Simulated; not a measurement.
# Lu/ZrS₂/Pb, plane by plane

A film of ZrS₂ between Lu and Pb, with empty space beyond the electrodes. The atoms were relaxed with PBE with D3(BJ) dispersion.

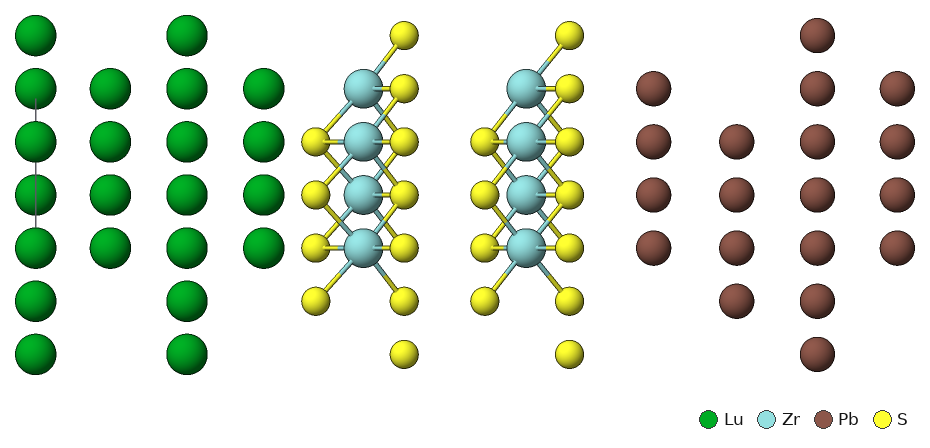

Left to right the picture shows four planes of Lu, six planes that each hold Zr or S, and four planes of Pb. From its first to its last plane the ZrS₂ film measures 8.76 Å. Next to it the electrodes' nearest planes stand 1.79 Å away on the left and 2.91 Å on the right. To share one net in the plane, the materials are stretched (+) or compressed (−) along the interface: Lu by +4.3 % and Pb by +3.2 %.

| plane | atoms | distance to the next (Å) |
| --- | --- | --- |
| 1 | 1 Lu | 2.58 |
| 2 | 1 Lu | 2.64 |
| 3 | 1 Lu | 2.65 |
| 4 | 1 Lu | 1.79 |
| 5 | 1 S | 1.65 |
| 6 | 1 Zr | 1.41 |
| 7 | 1 S | 2.78 |
| 8 | 1 S | 1.43 |
| 9 | 1 Zr | 1.49 |
| 10 | 1 S | 2.91 |
| 11 | 1 Pb | 2.87 |
| 12 | 1 Pb | 2.79 |
| 13 | 1 Pb | 2.76 |
| 14 | 1 Pb |  |

Measured cost: 4 min on 4 threads of Arm Neoverse V1, shared host (relaxation of atoms, PBE+D3(BJ), Lu2ZrPb2S2, 14 atoms, k-mesh 8×8×1, cutoff 420 eV).
